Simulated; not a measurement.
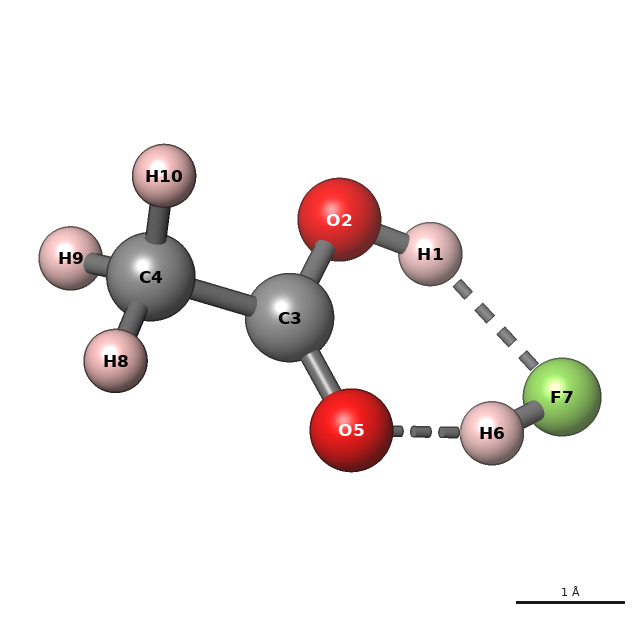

Broken lines mark hydrogen bonds. The geometry was computed by an optimisation with PBE0-D4/def2-TZVP.

Tabulate the hydrogen bonds (donors O, N, F, S, Cl) with their geometry.

```json
{"D–H···A": "O2–H1···F7", "D–H (Å)": "0.98", "H···A (Å)": "1.81", "angle (°)": "147", "kind": "intermolecular"}
{"D–H···A": "F7–H6···O5", "D–H (Å)": "0.97", "H···A (Å)": "1.56", "angle (°)": "156", "kind": "intermolecular"}
```

Run time: the PBE0-D4/def2-TZVP run behind this (10 atoms in its input) took 56 s of wall time on 4 threads of Arm Neoverse V1. The host was shared with other jobs. The program was a development build.
